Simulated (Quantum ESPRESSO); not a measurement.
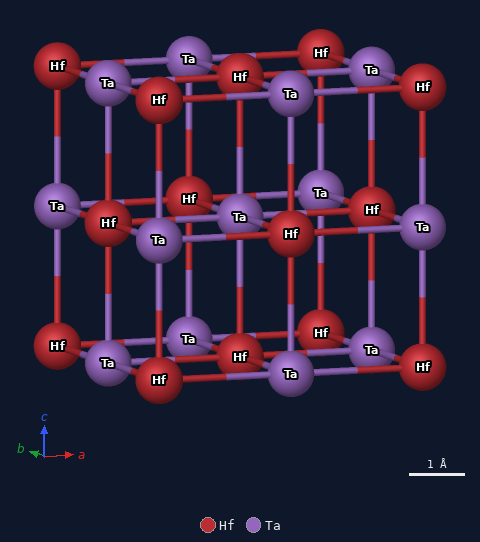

**Figure 1.** The structure as given in the input (ball-and-stick view of the cell 4 times as large as that of the calculation, set on its symmetry axes, seen at an oblique angle). An atom can appear more than once, as a periodic image. Near neighbours in the periodic cell (some may lie outside the picture): Hf has 6 Ta at 2.61 Å; Ta has 6 Hf at 2.61 Å.

# HfTa: fields calculation (part 1 of 2)

- system: HfTa (2 atoms in the cell)
- method: Kohn-Sham DFT of a periodic cell, revPBE with D3(BJ), GBRV 1.5 PBE, no spin polarisation (Quantum ESPRESSO 7.5)

The structure was made by swapping elements on the sites of another compound; it need not be a known phase.

**The input**
```
&CONTROL
  calculation = 'scf'
  prefix = 'pwscf'
  outdir = './tmp'
  pseudo_dir = './pseudo'
  tprnfor = .true.
  tstress = .true.
  disk_io = 'low'
/
&SYSTEM
  ibrav = 0
  nat = 2
  ntyp = 2
  ecutwfc = 45
  ecutrho = 360
  nbnd = 19
  input_dft = 'revpbe'
  occupations = 'smearing'
  smearing = 'mv'
  degauss = 0.01469973
  vdw_corr = 'grimme-d3'
  dftd3_version = 4
/
&ELECTRONS
  conv_thr = 4d-10
  electron_maxstep = 120
  mixing_beta = 0.9
/
ATOMIC_SPECIES
Hf   178.4900 hf_pbe_v1.uspp.F.UPF
Ta   180.9479 ta_pbe_v1.uspp.F.UPF
CELL_PARAMETERS bohr
   0.0000000000    4.9288963437    4.9288963437
   4.9288963437    0.0000000000    4.9288963437
   4.9288963437    4.9288963437    0.0000000000
ATOMIC_POSITIONS bohr
Hf     0.0000000000    0.0000000000    0.0000000000
Ta     4.9288963437    4.9288963437    4.9288963437
K_POINTS automatic
9 9 9 0 0 0
```

**File pp_density.in**
```
&INPUTPP
  prefix = 'pwscf'
  outdir = './tmp'
  filplot = 'density.dat'
  plot_num = 0
/
&PLOT
  nfile = 1
  filepp(1) = 'density.dat'
  iflag = 3
  output_format = 6
  fileout = 'density.cube'
/
```

**File pp_potential.in**
```
&INPUTPP
  prefix = 'pwscf'
  outdir = './tmp'
  filplot = 'potential.dat'
  plot_num = 11
/
&PLOT
  nfile = 1
  filepp(1) = 'potential.dat'
  iflag = 3
  output_format = 6
  fileout = 'potential.cube'
/
```

**File pp_potential_ks.in**
```
&INPUTPP
  prefix = 'pwscf'
  outdir = './tmp'
  filplot = 'potential_ks.dat'
  plot_num = 1
/
&PLOT
  nfile = 1
  filepp(1) = 'potential_ks.dat'
  iflag = 3
  output_format = 6
  fileout = 'potential_ks.cube'
/
```

Hardware: 1 thread of Intel Xeon @ 2.90GHz (Ice Lake), 16 GiB of memory available, shared host.

Launched with:
```bash
OMP_NUM_THREADS=1 pw.x -in pw.in > pw.out
OMP_NUM_THREADS=1 pp.x -in pp_density.in > pp_density.out
OMP_NUM_THREADS=1 pp.x -in pp_potential.in > pp_potential.out
OMP_NUM_THREADS=1 pp.x -in pp_potential_ks.in > pp_potential_ks.out
```

**The program's output**
```
This program is part of the open-source Quantum ESPRESSO suite
     for quantum simulation of materials; please cite
         "P. Giannozzi et al., J. Phys.:Condens. Matter 21 395502 (2009);
         "P. Giannozzi et al., J. Phys.:Condens. Matter 29 465901 (2017);
         "P. Giannozzi et al., J. Chem. Phys. 152 154105 (2020);
          URL
     in publications or presentations arising from this work. More details at

     IMPORTANT: XC functional enforced from input :
     Exchange-correlation= REVPBE
                           (   1   4   4   4   0   0   0)
     Any further DFT definition will be discarded
     Please, verify this is what you really want

     Message from routine setup:
     using ibrav=0 with symmetry is DISCOURAGED, use correct ibrav instead

     G-vector sticks info
     --------------------
     sticks:   dense  smooth     PW     G-vecs:    dense   smooth      PW
     Sum        1201     595    199                27581     9841    1759

     Using Slab Decomposition

     bravais-lattice index     =            0
     lattice parameter (alat)  =       6.9705  a.u.
     unit-cell volume          =     239.4854 (a.u.)^3
     number of atoms/cell      =            2
     number of atomic types    =            2
     number of electrons       =        25.00
     number of Kohn-Sham states=           19
     kinetic-energy cutoff     =      45.0000  Ry
     charge density cutoff     =     360.0000  Ry
     scf convergence threshold =      4.0E-10
     mixing beta               =       0.9000
     number of iterations used =            8  plain     mixing
     Exchange-correlation= REVPBE
                           (   1   4   4   4   0   0   0)

     celldm(1)=   6.970512  celldm(2)=   0.000000  celldm(3)=   0.000000
     celldm(4)=   0.000000  celldm(5)=   0.000000  celldm(6)=   0.000000

     crystal axes: (cart. coord. in units of alat)
               a(1) = (   0.000000   0.707107   0.707107 )
               a(2) = (   0.707107   0.000000   0.707107 )
               a(3) = (   0.707107   0.707107   0.000000 )

     reciprocal axes: (cart. coord. in units 2 pi/alat)
               b(1) = ( -0.707107  0.707107  0.707107 )
               b(2) = (  0.707107 -0.707107  0.707107 )
               b(3) = (  0.707107  0.707107 -0.707107 )

     PseudoPot. # 1 for Hf read from file:
     hf_pbe_v1.uspp.F.UPF
     Pseudo is Ultrasoft + core correction, Zval = 12.0
     Generated by new atomic code, or converted to UPF format
     Using radial grid of  921 points,  8 beta functions with:
                l(1) =   0
                l(2) =   0
                l(3) =   0
                l(4) =   1
                l(5) =   1
                l(6) =   2
                l(7) =   2
                l(8) =   3
     Q(r) pseudized with  6 coefficients,  rinner =    1.200   1.200   1.200
                                                       1.200   1.200   1.200
                                                       1.200

     PseudoPot. # 2 for Ta read from file:
     ta_pbe_v1.uspp.F.UPF
     Pseudo is Ultrasoft + core correction, Zval = 13.0
     Generated by new atomic code, or converted to UPF format
     Using radial grid of  921 points,  7 beta functions with:
                l(1) =   0
                l(2) =   0
                l(3) =   1
                l(4) =   1
                l(5) =   2
                l(6) =   2
                l(7) =   3
     Q(r) pseudized with  6 coefficients,  rinner =    1.300   1.300   1.300
                                                       1.300   1.300   1.300
                                                       1.300

     atomic species   valence    mass     pseudopotential
     Hf               12.00   178.49000     Hf( 1.00)
     Ta               13.00   180.94790     Ta( 1.00)

     48 Sym. Ops., with inversion, found

   Cartesian axes

     site n.     atom                  positions (alat units)
         1        Hf     tau(   1) = (   0.0000000   0.0000000   0.0000000  )
         2        Ta     tau(   2) = (   0.7071068   0.7071068   0.7071068  )

     --------------------------------------------
     DFT-D3 Dispersion Correction (3-body terms):
     --------------------------------------------
       Reference C6 values for interpolation:

         atom   Coordination number   C6
         Hf         0.000          2882.48
         Hf         1.925          1560.77
         Hf         3.884           841.95
         Ta         0.000          2327.65
         Ta         1.946          1319.50
         Ta         2.899           917.54

       Values used:

         atom   Coordination number  R0_AB[au]  C6      C8
         Hf        11.950            4.011    841.95 170130.07
         Ta         9.978            3.872    917.54 163439.10

         Molecular C6 ( Ry / a.u.^6 ) =      3515.94

     number of k points=    35  Marzari-Vanderbilt smearing, width (Ry)=  0.0147
                       cart. coord. in units 2pi/alat
        k(    1) = (   0.0000000   0.0000000   0.0000000), wk =   0.0027435
        k(    2) = (   0.0785674   0.0785674  -0.0785674), wk =   0.0219479
        k(    3) = (   0.1571348   0.1571348  -0.1571348), wk =   0.0219479
        k(    4) = (   0.2357023   0.2357023  -0.2357023), wk =   0.0219479
        k(    5) = (   0.3142697   0.3142697  -0.3142697), wk =   0.0219479
        k(    6) = (   0.1571348   0.0000000  -0.0000000), wk =   0.0164609
        k(    7) = (   0.2357023   0.0785674  -0.0785674), wk =   0.0658436
        k(    8) = (   0.3142697   0.1571348  -0.1571348), wk =   0.0658436
        k(    9) = (   0.3928371   0.2357023  -0.2357023), wk =   0.0658436
        k(   10) = (  -0.2357023  -0.3928371   0.3928371), wk =   0.0658436
        k(   11) = (  -0.1571348  -0.3142697   0.3142697), wk =   0.0658436
        k(   12) = (  -0.0785674  -0.2357023   0.2357023), wk =   0.0658436
        k(   13) = (  -0.0000000  -0.1571348   0.1571348), wk =   0.0329218
        k(   14) = (   0.3142697   0.0000000  -0.0000000), wk =   0.0164609
        k(   15) = (   0.3928371   0.0785674  -0.0785674), wk =   0.0658436
        k(   16) = (   0.4714045   0.1571348  -0.1571348), wk =   0.0658436
        k(   17) = (  -0.1571348  -0.4714045   0.4714045), wk =   0.0658436
        k(   18) = (  -0.0785674  -0.3928371   0.3928371), wk =   0.0658436
        k(   19) = (  -0.0000000  -0.3142697   0.3142697), wk =   0.0329218
        k(   20) = (   0.4714045   0.0000000  -0.0000000), wk =   0.0164609
        k(   21) = (   0.5499719   0.0785674  -0.0785674), wk =   0.0658436
        k(   22) = (  -0.0785674  -0.5499719   0.5499719), wk =   0.0658436
        k(   23) = (  -0.0000000  -0.4714045   0.4714045), wk =   0.0329218
        k(   24) = (   0.6285394   0.0000000  -0.0000000), wk =   0.0164609
        k(   25) = (  -0.0000000  -0.6285394   0.6285394), wk =   0.0329218
        k(   26) = (   0.3142697   0.1571348  -0.0000000), wk =   0.0658436
        k(   27) = (   0.3928371   0.2357023  -0.0785674), wk =   0.1316872
        k(   28) = (  -0.2357023  -0.3928371   0.5499719), wk =   0.1316872
        k(   29) = (   0.4714045   0.1571348  -0.0000000), wk =   0.0658436
        k(   30) = (  -0.1571348  -0.4714045   0.6285394), wk =   0.1316872
        k(   31) = (  -0.0785674  -0.3928371   0.5499719), wk =   0.1316872
        k(   32) = (   0.0000000  -0.3142697   0.4714045), wk =   0.0658436
        k(   33) = (  -0.0785674  -0.5499719   0.7071068), wk =   0.0658436
        k(   34) = (  -0.0000000  -0.4714045   0.6285394), wk =   0.0658436
        k(   35) = (  -0.0785674  -0.3928371   0.7071068), wk =   0.0658436

     Dense  grid:    27581 G-vectors     FFT dimensions: (  45,  45,  45)

     Smooth grid:     9841 G-vectors     FFT dimensions: (  30,  30,  30)

     Initial potential from superposition of free atoms

     starting charge      22.9989, renormalised to      25.0000

     negative rho (up, down):  2.209E-01 0.000E+00
     Starting wfcs are   26 randomized atomic wfcs

     Self-consistent Calculation

     iteration #  1     ecut=    45.00 Ry     beta= 0.90
     Davidson diagonalization with overlap
     ethr =  1.00E-02,  avg # of iterations =  2.2

     negative rho (up, down):  2.002E-01 0.000E+00

     total energy              =    -300.54727415 Ry
     estimated scf accuracy    <       1.00520643 Ry

     iteration #  2     ecut=    45.00 Ry     beta= 0.90
     Davidson diagonalization with overlap
     ethr =  4.02E-03,  avg # of iterations =  2.0

     negative rho (up, down):  2.079E-01 0.000E+00

     total energy              =    -300.80610809 Ry
     estimated scf accuracy    <       0.20921389 Ry

     iteration #  3     ecut=    45.00 Ry     beta= 0.90
     Davidson diagonalization with overlap
     ethr =  8.37E-04,  avg # of iterations =  2.0

     negative rho (up, down):  2.079E-01 0.000E+00

     total energy              =    -300.84040934 Ry
     estimated scf accuracy    <       0.00585491 Ry

     iteration #  4     ecut=    45.00 Ry     beta= 0.90
     Davidson diagonalization with overlap
     ethr =  2.34E-05,  avg # of iterations =  3.6

     negative rho (up, down):  2.083E-01 0.000E+00

     total energy              =    -300.84249069 Ry
     estimated scf accuracy    <       0.00166249 Ry

     iteration #  5     ecut=    45.00 Ry     beta= 0.90
     Davidson diagonalization with overlap
     ethr =  6.65E-06,  avg # of iterations =  2.2

     negative rho (up, down):  2.084E-01 0.000E+00

     total energy              =    -300.84279522 Ry
     estimated scf accuracy    <       0.00000858 Ry

     iteration #  6     ecut=    45.00 Ry     beta= 0.90
     Davidson diagonalization with overlap
     ethr =  3.43E-08,  avg # of iterations =  3.5

     negative rho (up, down):  2.084E-01 0.000E+00

     total energy              =    -300.84279941 Ry
     estimated scf accuracy    <       0.00000111 Ry

     iteration #  7     ecut=    45.00 Ry     beta= 0.90
     Davidson diagonalization with overlap
     ethr =  4.46E-09,  avg # of iterations =  2.1

     negative rho (up, down):  2.084E-01 0.000E+00

     total energy              =    -300.84279968 Ry
     estimated scf accuracy    <          8.3E-09 Ry

     iteration #  8     ecut=    45.00 Ry     beta= 0.90
     Davidson diagonalization with overlap
     ethr =  3.32E-11,  avg # of iterations =  3.5

     negative rho (up, down):  2.084E-01 0.000E+00

     total energy              =    -300.84279968 Ry
     estimated scf accuracy    <          4.2E-09 Ry

     iteration #  9     ecut=    45.00 Ry     beta= 0.90
     Davidson diagonalization with overlap
     ethr =  1.67E-11,  avg # of iterations =  2.0

     negative rho (up, down):  2.084E-01 0.000E+00

     End of self-consistent calculation

          k = 0.0000 0.0000 0.0000 (  1243 PWs)   bands (ev):

   -48.3339 -41.8646 -15.0452 -15.0452 -15.0452 -10.5635 -10.5635 -10.5635
    11.2520  16.0350  16.0350  16.0860  16.0860  16.0860  25.8989  27.1114
    27.1114  27.1114  30.8227

          k = 0.0786 0.0786-0.0786 (  1236 PWs)   bands (ev):

   -48.3325 -41.8656 -15.0461 -15.0382 -15.0382 -10.6070 -10.5894 -10.5894
    11.6005  16.0473  16.2787  16.2787  16.3134  16.3134  26.2966  26.6503
    26.6730  26.6730  29.0973

          k = 0.1571 0.1571-0.1571 (  1227 PWs)   bands (ev):

   -48.3287 -41.8680 -15.0491 -15.0201 -15.0201 -10.7156 -10.6550 -10.6550
    12.5864  16.0166  16.9640  16.9640  17.0028  17.0028  24.8191  25.4357
    25.4357  26.7158  26.7158

          k = 0.2357 0.2357-0.2357 (  1236 PWs)   bands (ev):

   -48.3245 -41.8709 -15.0527 -14.9991 -14.9991 -10.8361 -10.7298 -10.7298
    14.0059  16.0848  17.9701  17.9701  18.1339  18.1339  23.2263  23.6539
    23.6539  24.5732  24.5732

          k = 0.3143 0.3143-0.3143 (  1209 PWs)   bands (ev):

   -48.3217 -41.8727 -15.0544 -14.9848 -14.9848 -10.9130 -10.7786 -10.7786
    15.3890  16.0707  18.9943  18.9943  19.5418  19.5418  21.7983  21.7983
    22.3029  23.0155  23.0155

          k = 0.1571 0.0000-0.0000 (  1231 PWs)   bands (ev):

   -48.3320 -41.8658 -15.0593 -15.0593 -15.0084 -10.6780 -10.5615 -10.5615
    11.6948  15.7580  16.1614  16.5353  16.5353  16.5528  26.1754  26.1754
    26.6421  27.2469  27.3420

          k = 0.2357 0.0786-0.0786 (  1231 PWs)   bands (ev):

   -48.3291 -41.8674 -15.0701 -15.0634 -14.9914 -10.7706 -10.5943 -10.5851
    12.4141  15.5850  16.5205  17.0923  17.1934  17.2713  24.8369  25.1036
    25.2220  26.7227  28.0946

          k = 0.3143 0.1571-0.1571 (  1228 PWs)   bands (ev):

   -48.3252 -41.8698 -15.0741 -15.0485 -14.9953 -10.8343 -10.6764 -10.6492
    13.6396  15.6732  17.3184  17.8551  18.2316  18.2973  22.8108  23.5831
    23.6650  25.5640  26.3964

          k = 0.3928 0.2357-0.2357 (  1219 PWs)   bands (ev):
```

The Quantum ESPRESSO run behind this (2 atoms in its input) took 24 s of wall time on one thread of Intel Xeon Platinum 8375C (Ice Lake). The machine was shared, so the time is rough.
